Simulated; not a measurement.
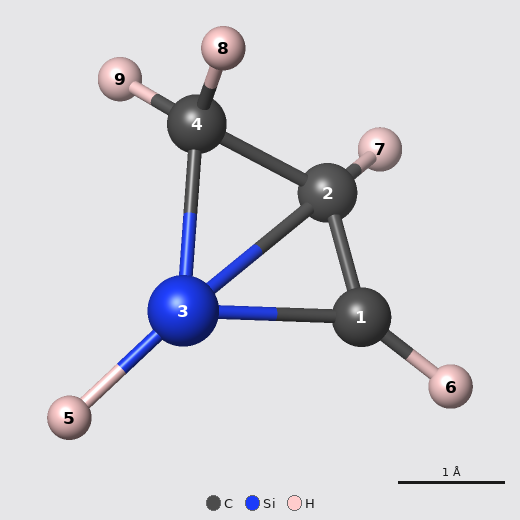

The atoms are numbered. Charge +1, singlet. The computed structure is the end point of a PBE0-D4/def2-TZVP optimisation. No frequency run is at hand to confirm it as a minimum.

Estimate the angles C1–C2–Si3, C1–C2–C4, C1–Si3–C4, C2–C1–Si3, C2–C1–H6, C2–Si3–C4, C2–C4–Si3, C2–C4–H9, Si3–C1–H6, Si3–C2–H7, Si3–C4–H9, C4–Si3–H5.

```
    angle  degrees
C1–C2–Si3     56.5
 C1–C2–C4    112.0
C1–Si3–C4     82.8
C2–C1–Si3     83.6
 C2–C1–H6    129.2
C2–Si3–C4     44.6
C2–C4–Si3     76.8
 C2–C4–H9    116.7
Si3–C1–H6    144.1
Si3–C2–H7    159.7
Si3–C4–H9    121.0
C4–Si3–H5    136.4
```

Timing: the PBE0-D4/def2-TZVP run behind this (9 atoms in its input) needed 2.1 min on 2 threads of Intel Xeon Platinum 8259CL. The host was shared, and the program was a development build.
